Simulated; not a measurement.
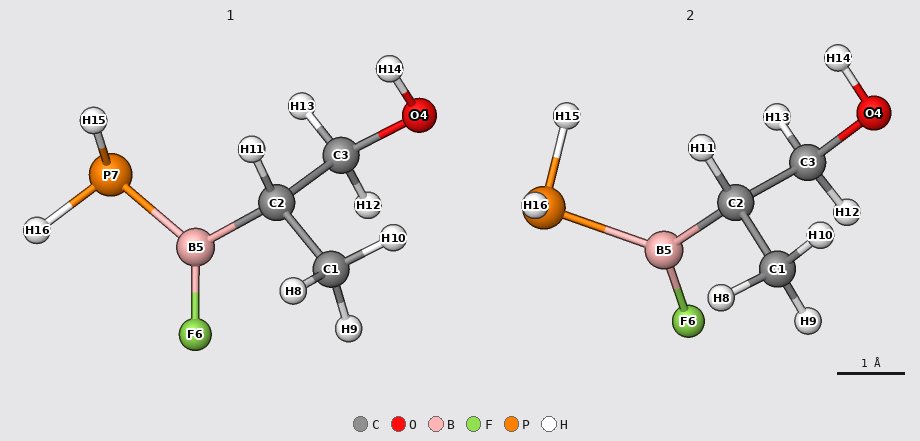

Two geometries of C₃H₉BFOP, drawn at one scale. One is the start of a relaxation, the other its converged end. Style: ball-and-stick. Shown at a tilt.

Theory: RKS PBE-D4/STO-3G. (no spin polarisation; force threshold 0.02 eV/Å; at most 40 steps)

Which one is relaxed?

Answer. Structure 1 is the relaxed one. The run prepares the start of a later molecular dynamics calculation, from a guessed geometry. The largest move after the best rigid fit is that of H16, 1.90 Å. By element the largest moves are H 1.90 Å, F 1.16 Å, P 0.86 Å, B 0.34 Å, C 0.21 Å, O 0.17 Å. Among the contacts that change: B5–F6 1.432 → 1.329 Å, C2–C3 1.512 → 1.592 Å, C1–H9 1.064 → 1.106 Å, C1–H10 1.067 → 1.108 Å. Bond angles that change, for instance: H9–C1–H10 114.6° → 108.1°, C2–C1–H8 105.7° → 111.2°, C2–C3–H12 113.4° → 109.6°. Among other motions, groups turn about B5–P7 by about 95°, C2–B5 by about 45°. After 20 geometry steps the energy has fallen by 83.0 kJ/mol. The largest force component goes from 4.1 to 0.0099 eV/Å. Cost: 45 s on 1 thread of Intel(R) Xeon(R) 6975P-C (Granite Rapids) (shared host), peak memory 0.19 GiB.

Limits of the set-up: STO-3G is a minimal basis, so the numbers are rough.
